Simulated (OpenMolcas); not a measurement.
# C10H16 (adamantane): SVWN/ANO-L-VDZ

Aim: the vertical electron affinity of C10H16 (adamantane) at SVWN/ANO-L-VDZ, from 2 runs. 

Program for the calculation: OpenMolcas 26.06.

2 further runs of the same task are left out: 2 that didn't finish.

## 1. The structure to begin with

C10H16 has 26 atoms, charge 0, and is taken as a singlet. SMILES: `C1C2CC3CC1CC(C2)C3`. The coordinates come from a GFN2-xTB relaxation. This is one conformer, not always the lowest.

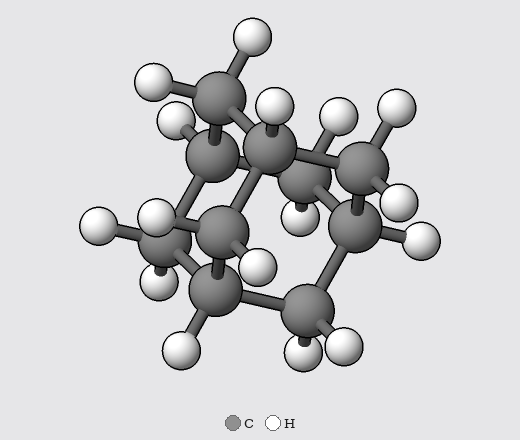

Viewed from a chosen angle; carbon grey, hydrogen white.

## 2. Energy and gradient at SVWN/ANO-L-VDZ

Contents of job.input:

```
&GATEWAY
Coord
26
angstrom
C       -1.304450       0.147550      -1.179150
C        0.046270      -0.519300      -1.435880
C        0.231440      -1.686010      -0.466570
C        0.184930      -1.166080       0.969530
C       -1.165850      -0.499730       1.227320
C       -1.350150       0.666630       0.257370
C       -0.231420       1.686280       0.466680
C        1.118440       1.018390       0.208940
C        1.165810       0.499410      -1.227340
C        1.304590      -0.147500       1.179090
H       -1.449780       0.974560      -1.878300
H       -2.110730      -0.572030      -1.339820
H        0.079420      -0.891890      -2.466440
H       -0.558180      -2.425400      -0.619760
H        1.189790      -2.176380      -0.653720
H        0.317960      -2.002700       1.665440
H       -1.211260      -0.137350       2.256980
H       -1.970730      -1.226310       1.092580
H       -2.318910       1.145090       0.442180
H       -0.364660       2.530080      -0.214490
H       -0.266490       2.072140       1.488150
H        1.921350       1.749560       0.359030
H        1.047400       1.330290      -1.926940
H        2.134380       0.032780      -1.422880
H        1.286150       0.218660       2.208320
H        2.274710      -0.620750       1.009690
Basis = ANO-L-VDZ
Group = NoSym
&SEWARD
&SCF
KSDFT = SVWN
PrOrbitals = 1 1
&ALASKA
```

The run is started by

```
export MOLCAS_MEM=1860
pymolcas job.input > job.log
```

The log of the run, cut to the lines that bear on the results:

```text
--- Start Module: gateway ---
[...]
--- Stop Module: gateway /rc=_RC_ALL_IS_WELL_ ---
[...]
      Basis functions          122
[...]
--- Start Module: scf ---
[...]
       Convergence after  10 Iterations
[...]
::    Total KS-DFT energy                            -388.5300823782
[...]
      Total spin, S                                     0.0000000000
[...]
      Total electronic charge=   76.000000
      Total            charge=   -0.000000
[...]
      Dipole Moment (debye):
      Origin of the operator (angstrom)=   -0.0000   -0.0000   -0.0000
                   X= -4.7415E-04               Y=  7.8021E-04               Z=  5.4568E-04           Total=  1.0636E-03
      Quadrupole Moment (debye*angstrom):
[...]
--- Stop Module: scf /rc=_RC_ALL_IS_WELL_ ---
[...]
--- Start Module: alaska ---
[...]
 *              Molecular gradients               *
 **************************************************
  Irreducible representation: a
 ------------------------------------------------------------------------------------------
                              X                       Y                       Z
 ------------------------------------------------------------------------------------------
  C1               -1.05887440673680E-02    1.03676489253823E-03   -9.72217789119156E-03
  C2                3.32599189065752E-04   -2.41545452325909E-03   -6.58958248022934E-03
  C3                1.81390617253552E-03   -1.37307518545740E-02   -3.75151163318233E-03
  C4                7.50798864349922E-04   -4.91398844785529E-03    4.37193187140128E-03
  C5               -9.45318326301248E-03   -4.00987415470100E-03    1.01012434036489E-02
  C6               -5.65756775086079E-03    2.97902953291773E-03    1.04343828681763E-03
  C7               -1.98297803494807E-03    1.39432481664201E-02    3.92560423445953E-03
  C8                4.66455890513640E-03    4.34712704735940E-03    8.64281632721675E-04
[...]
--- Stop Module: alaska /rc=_RC_ALL_IS_WELL_ ---
[...]
```

Wall time 5.1 min (1 thread of Arm Neoverse V1, shared host); peak memory 0.79 GiB.

## 3. The doublet anion

job.input, as its differences from that of step 2:

```diff
@@ -1,3 +1,5 @@
+* C10H16 Kohn-Sham DFT
+>>> EXPORT MOLCAS_PRINT=2
 &GATEWAY
-Coord
+COORD
 26
@@ -30,8 +32,11 @@
 H        2.274710      -0.620750       1.009690
-Basis = ANO-L-VDZ
-Group = NoSym
+BASIS=ANO-L-VDZ
+GROUP=NoSym
 &SEWARD
 &SCF
-KSDFT = SVWN
-PrOrbitals = 1 1
+UHF
+CHARGE=-1
+SPIN=2
+KSDFT=SVWN
+PRORBITALS=1 1
 &ALASKA
```

The run is started by

```
export MOLCAS_MEM=1860
pymolcas job.input > job.log
```

The log of the run, cut to the lines that bear on the results:

```text
--- Start Module: gateway ---
[...]
--- Stop Module: gateway /rc=_RC_ALL_IS_WELL_ ---
[...]
      Basis functions          122
[...]
--- Start Module: scf ---
[...]
       Convergence after  15 Iterations
[...]
::    Total KS-DFT energy                            -388.5076263733
[...]
      Total spin, S                                     0.5001171250
[...]
      Total electronic charge=   77.000000
      Total            charge=   -1.000000
[...]
      Dipole Moment (debye):
      Origin of the operator (angstrom)=   -0.0000   -0.0000   -0.0000
                   X= -3.0079E-03               Y=  2.0321E-04               Z= -4.5566E-04           Total=  3.0490E-03
      Center of Charge (angstrom)
[...]
--- Stop Module: scf /rc=_RC_ALL_IS_WELL_ ---
[...]
--- Start Module: alaska ---
[...]
 *              Molecular gradients               *
 **************************************************
  Irreducible representation: a
 ------------------------------------------------------------------------------------------
                              X                       Y                       Z
 ------------------------------------------------------------------------------------------
  C1               -1.47742322075777E-02    1.51119155528068E-03   -1.35020445119398E-02
  C2                5.83643560795627E-04   -5.09866196585840E-03   -1.40263345877649E-02
  C3                2.55675948619882E-03   -1.91484756449078E-02   -5.23843718752115E-03
  C4                1.68941763609998E-03   -1.09026990580565E-02    9.37446437618128E-03
  C5               -1.31944296608584E-02   -5.61123635447958E-03    1.40370813370740E-02
  C6               -1.25881419161047E-02    6.41426129711897E-03    2.37032265700798E-03
  C7               -2.73346102754801E-03    1.93572206831067E-02    5.42398692585522E-03
  C8                1.04227410807614E-02    9.59375238546123E-03    1.96522085964446E-03
[...]
--- Stop Module: alaska /rc=_RC_ALL_IS_WELL_ ---
[...]
```

Wall time 5.5 min (1 thread of Arm Neoverse V1, shared host); peak memory 0.79 GiB.

## 4. Summary of results

At SVWN/ANO-L-VDZ:

| quantity | value |
| --- | --- |
| singlet C10H16: total energy | -388.53008 Eh |
| singlet C10H16: dipole moment | 0.00 D |
| singlet C10H16: HOMO energy | -7.02 eV |
| singlet C10H16: LUMO energy | -0.78 eV |
| singlet C10H16: HOMO–LUMO gap | 6.24 eV |
| singlet C10H16: largest force on an atom | 0.752 eV/Å |
| doublet anion: total energy | -388.50763 Eh |
| doublet anion: HOMO energy (highest over α and β) | 2.07 eV |
| doublet anion: LUMO energy (lowest over α and β) | 2.30 eV |
| doublet anion: ⟨S²⟩ | 0.750 |
| doublet anion: largest force on an atom | 1.043 eV/Å |
| vertical electron affinity (to the doublet anion) | -0.611 eV |

The anion lies 0.61 eV (14.1 kcal/mol) above the neutral: the electron isn't bound at this level, and such a value depends on the basis. Without diffuse functions anions come out too high. The largest force (singlet C10H16) is 0.75 eV/Å: the shape isn't a stationary point for this species at this level. Mulliken charges (singlet C10H16) run from -0.37 on C3 to +0.19 on H11. Mulliken charges (doublet anion) run from -0.30 on C3 to +0.10 on H14; they depend strongly on the basis. The HOMO (doublet anion) lies at positive energy, 2.07 eV, as semi-local functionals often give for anions; only total energies tell whether the electron is bound.
